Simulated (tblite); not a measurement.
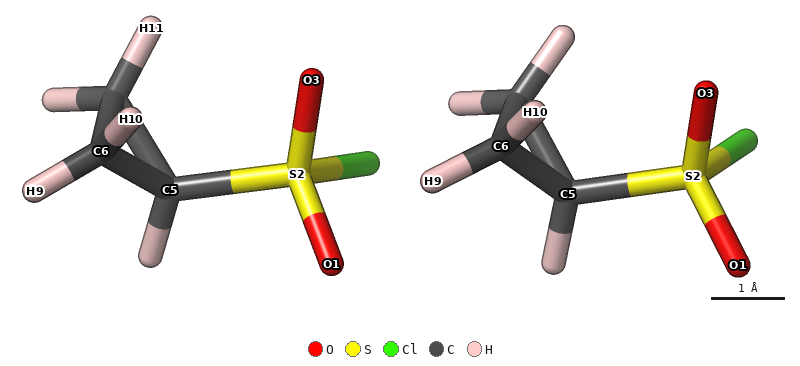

Two geometries of C3H5ClO2S, drawn at one scale. One is the start of a relaxation, the other its converged end. Style: stick. Shown from a free direction.

Level of theory: GFN2-xTB geometry optimisation, gas phase (tblite 0.8.0). 

Question: Which geometry has the lower energy?

Answer: The right one is the relaxed one. The Cl atom moves most after the best rigid fit: 0.43 Å. Largest moves by element: Cl 0.43 Å, O 0.30 Å, H 0.24 Å, C 0.09 Å, S 0.08 Å. Near-neighbour distances that change, for instance: C–S 1.818 → 1.778 Å, C–C 1.514 → 1.492 Å, O–S 1.444 → 1.426 Å, C–H 1.090 → 1.079 Å. Among the angles between lasting bonds that change: Cl–S–C 105.8° → 100.7°, C–C–H 119.1° → 124.1°, C–C–H 120.1° → 124.2°. Over 62 geometry steps the energy falls by 13.5 kJ/mol. Cost: 0.45 s on 1 thread of Arm Neoverse V1, on a shared host.
